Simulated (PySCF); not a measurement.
# DyF3(H2O): how tightly the ligands are held

What does it cost to pull a ligand from DyF3(H2O)? The structure is generated, not taken from experiment.

Method: B3LYP, Dy lcecp-1-SVP with ECP55, F def2-SVP, O def2-SVP, H def2-SVP; scalar-relativistic core potentials, no spin–orbit coupling; program: PySCF 2.14.0.

2 further runs of the same task are left out: 2 for a known fault of the program. Runs told in other sessions of the task aren't counted.

## 1. The starting structure

7 atoms, charge 0, spin multiplicity 1.

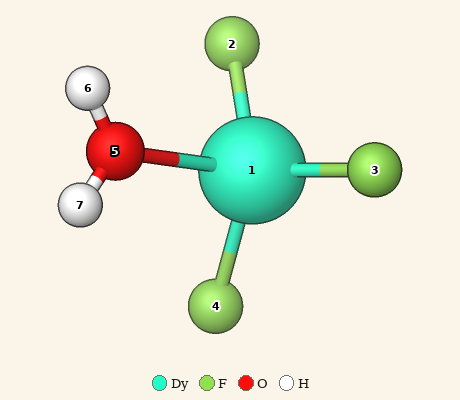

The geometry (dysprosium teal, fluorine green, oxygen red, hydrogen white); atoms are numbered from 1 in the order of the file.

As a file:

```xyz
7
charge 0, multiplicity 1
Dy    0.0865   -0.0822    0.0822
F     1.0886    1.3480    1.1294
F    -1.3059   -1.1293    1.1293
F     1.0886   -1.1294   -1.3480
O    -1.2932    1.3213   -1.3213
H    -1.6425    2.1965   -1.0955
H    -1.6425    1.0955   -2.1965
```

Formal oxidation states: Dy +3. Each metal's 9 4f electrons lie in its core potential, so multiplicities, spins and levels count the valence alone. An earlier session relaxed this geometry at B3LYP, Dy lcecp-1-SVP with ECP55, F def2-SVP, O def2-SVP, H def2-SVP (singlet, point group Cs).

## 2. F taken off

The ligand (atom 2) keeps its formal charge and a closed shell where it can; ligand and rest are solved at the complex's geometry, in vacuum, with the settings of the relaxation.

```csv
part,charge,state,energy (Eh)
complex,0,singlet,-413.050636
ligand,-1,singlet,-99.688836
rest,1,singlet,-312.947883
```

Wall time 1.2 s (2 threads of Arm Neoverse V2, shared host).

## 3. Rigid scan of F

Atom 2 moves along the line from atom 1; the distance is to the donor, the donors' midpoint or the ring centre. Each point starts from the density of the one before.

```csv
distance (Å),energy from the relaxed point (eV)
1.74,1.399
1.84,0.529
1.94,0.113
2.04,0.000
2.14,0.085
2.24,0.295
2.44,0.913
2.74,1.979
3.14,3.275
3.64,4.496
```

Wall time 12 s (2 threads of Arm Neoverse V2, shared host).

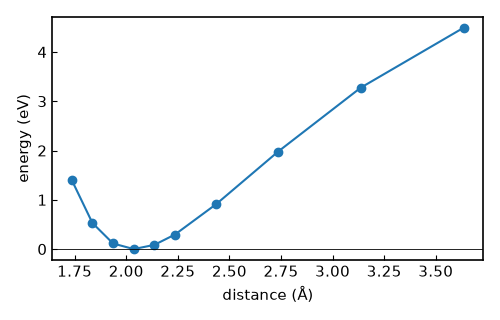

Energy along the rigid scan of F.

## 4. H2O taken off

The ligand (atoms 5, 6, 7) keeps its formal charge and a closed shell where it can; ligand and rest are solved at the complex's geometry, in vacuum, with the settings of the relaxation.

```csv
part,charge,state,energy (Eh)
complex,0,singlet,-413.050636
ligand,0,singlet,-76.357953
rest,0,singlet,-336.639812
```

It took 0.7 s on 2 threads of Arm Neoverse V2, shared host.

## 5. Rigid scan of H2O

Atoms 5, 6, 7 move together along the line from atom 1; the distance is to the donor, the donors' midpoint or the ring centre. Each point starts from the density of the one before.

```csv
distance (Å),energy from the relaxed point (eV)
2.12,0.396
2.22,0.149
2.32,0.032
2.42,0.000
2.52,0.023
2.62,0.079
2.82,0.239
3.12,0.496
3.52,0.778
4.02,1.013
```

Wall time 11 s (2 threads of Arm Neoverse V2, shared host).

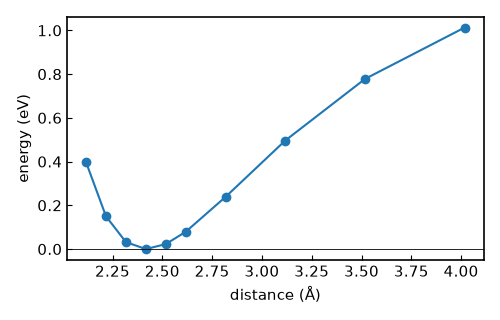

Energy along the rigid scan of H2O.

## 6. What came out

| quantity | value |
| --- | --- |
| taking off F | 11.26 eV |
| stiffness of the F contact | 19.8 eV/Å² |
| taking off H2O | 1.44 eV |
| stiffness of the H2O contact | 5.5 eV/Å² |

In words: Taking off F as a fragment of charge -1 costs 11.26 eV, much of it the attraction of the two charges. Near 2.04 Å the F contact has a stiffness of about 19.8 eV/Å², and the energy stands 4.50 eV higher at 3.64 Å. Taking off H2O as a fragment of charge +0 costs 1.44 eV. Near 2.42 Å the H2O contact has a stiffness of about 5.5 eV/Å², and the energy stands 1.01 eV higher at 4.02 Å. The free anion is solved without diffuse functions, no counterpoise correction is made, and the parts aren't relaxed; each of these makes the binding look larger. The bases are small and lack diffuse functions. Spin–orbit coupling is left out. The core potential fixes the 4f count, so no charge can pass from the ligands into that shell.
